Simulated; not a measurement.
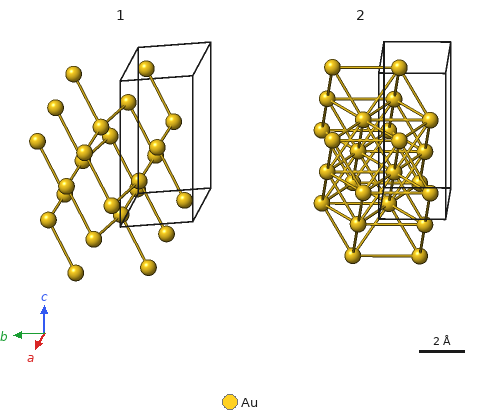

Two geometries of solid Au (built on the iodine_64 type) (coarse preliminary run), drawn at one scale. One is the start of a relaxation, the other its converged end. A ball-and-stick model of the cell of the calculation, repeated 3 × 2 × 1 with one cell outlined, seen from a free direction.

Level of theory: DFT PBEsol, scalar-relativistic, plane waves, PAW. (plane-wave cutoff 420 eV; k-point mesh 6 × 6 × 2; occupations gaussian; smearing width 0.1 eV; no spin polarisation; cell and atoms relaxed; force threshold 0.04 eV/Å; at most 70 steps)

**Which geometry has the lower energy?**

Structure 2 is the relaxed one. Case: iodine type (Cmce, No. 64). The largest moves relative to the cell, 0.42 Å, are those of Au atoms. The volume changes by −10.3 %, with a = b 3.326 → 3.023 Å (−9.1 %), c 7.481 → 7.485 Å (+0.1 %), γ 66.9° → 86.3°. Among the contacts that change: Au–Au 2.068 → 2.789 Å, Au–Au 3.415 → 2.892 Å, Au–Au 3.362 → 2.892 Å, Au–Au 3.108 → 2.789 Å. Among the angles between lasting bonds that change: Au–Au–Au 105.2° → 84.3°, Au–Au–Au 169.5° → 180.0°, Au–Au–Au 85.3° → 95.7°. The space group (tolerance 0.01 Å) goes from Cmce (No. 64) to Fmmm (No. 69). After 8 accepted moves (10 points after the start) the energy has fallen by 1905 meV per atom. Largest force component: 14 eV/Å at the start, under 0.0001 eV/Å at the end. The pressure goes from 42.40 to 0.14 GPa. The line search rejected the trial step at point 7 of the run. The SCF was repeated once at an unchanged geometry on a basis and grid sized afresh for the cell, which shifted the energy by 0.9 meV per atom at most. The run took about 22 core-seconds on a shared host.

Limits of the set-up: the k-point mesh is coarse for a cell with partly filled bands.
